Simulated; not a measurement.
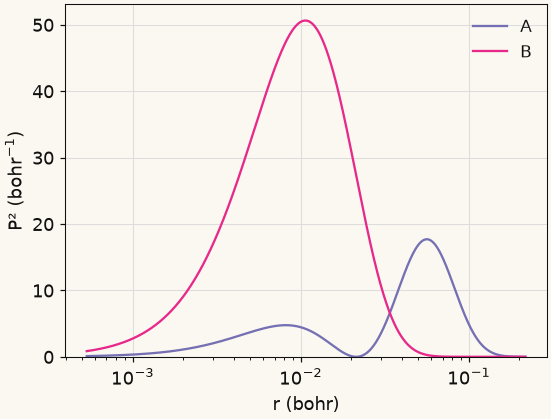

The Pu⁹¹⁺ ion; electrons: [He] 2s1 (high spin). Theory: non-relativistic Kohn-Sham, PBE, spin-polarised, spherical densities, point nucleus (computed with the in-house radial solver).

```
Z 94
configuration [He] 2s1
relativity non-relativistic
functional pbe,pbe
spin polarised
nucleus point
```

The plot shows the radial probability densities P² of 2s up and 1s up.

### Which curve belongs to which orbital?

A is 2s up; B is 1s up. 1s up: outer maximum at 0.0107 bohr, ⟨r⟩ = 0.0160 bohr, 0 nodes, eigenvalue −117.5 keV; 2s up: outer maximum at 0.0563 bohr, ⟨r⟩ = 0.0647 bohr, 1 node, eigenvalue −28.90 keV.

Run time: the run behind this needed 0.04 s of wall time on one thread (processor not recorded).
